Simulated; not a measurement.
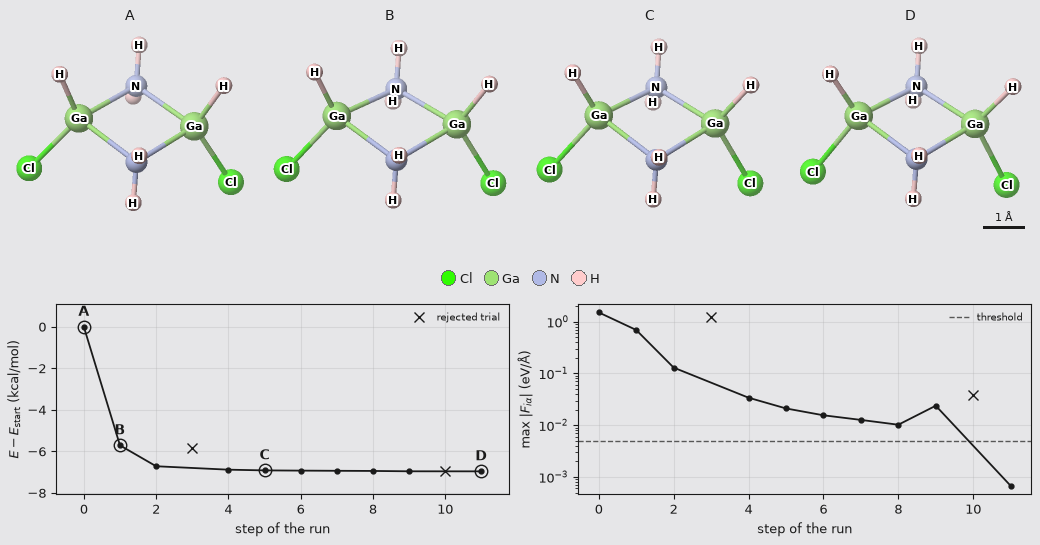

Frames of a relaxation of Ga2N2H6Cl2, marked on the history of the run. Style: ball-and-stick. Shown from a free direction.

The start comes from GFN2-xTB.

The calculation used RKS PBE0-D4/def2-TZVP.

The input:
```yaml
crystal:
  periodic: [false, false, false]
  atoms:
    - {symbol: Cl, position_ang: [-1.680960, -1.895440, 1.649290]}
    - {symbol: Ga, position_ang: [-0.028430, -1.339270, 0.543790]}
    - {symbol: N, position_ang: [0.679400, 0.459990, 1.181130]}
    - {symbol: Ga, position_ang: [0.197710, 1.293610, -0.616630]}
    - {symbol: Cl, position_ang: [-1.284670, 2.710490, -0.376330]}
    - {symbol: N, position_ang: [-0.604300, -0.481460, -1.213370]}
    - {symbol: H, position_ang: [1.180510, -2.242250, 0.249110]}
    - {symbol: H, position_ang: [0.180210, 0.855390, 1.981860]}
    - {symbol: H, position_ang: [1.670090, 0.485160, 1.429510]}
    - {symbol: H, position_ang: [1.502820, 1.506890, -1.400140]}
    - {symbol: H, position_ang: [-1.615080, -0.464550, -1.370710]}
    - {symbol: H, position_ang: [-0.197300, -0.888560, -2.057510]}
basis:
  gaussian: {orbitals: def2-TZVP}
hamiltonian: {xc: pbe0, dispersion: d4}
relax: {f_tol: 0.005, max_steps: 150}
```

Launched with:
```bash
dft run in.yaml --threads 2 --pin off --events-out ev --progress --plain --max-ram 32768MiB --backend cuda --devices 0, --max-vram 18GiB
```

Q: What happens along the run?

A: The largest moves after the best rigid fit, 0.23 Å, are those of H7 and H10. By element the largest moves are H 0.23 Å, Cl 0.14 Å, Ga 0.08 Å, N 0.08 Å. Among the contacts that change: Cl1–Ga2 2.065 → 2.170 Å, Ga2–N3 2.036 → 2.001 Å, Ga2–H7 1.537 → 1.557 Å, N3–H9 1.022 → 1.013 Å. Bond angles that change, for instance: N3–Ga2–H7 107.8° → 115.2°, Cl1–Ga2–N3 110.4° → 106.4°, Cl1–Ga2–H7 125.0° → 121.4°. After 9 accepted moves (11 points after the start) the energy has fallen by 6.96 kcal/mol. Largest force component: 1.5 eV/Å at the start, 0.00067 eV/Å at the end. The line search rejected the trial steps at points 3, 10 of the run, counted from 0. From step 0 to 1: H atoms move most (0.15 Å), energy −5.71 kcal/mol. From step 1 to 5: Cl atoms move most (0.07 Å), energy −1.20 kcal/mol. From step 5 to 11: Cl atoms move most (0.11 Å), energy −0.05 kcal/mol.
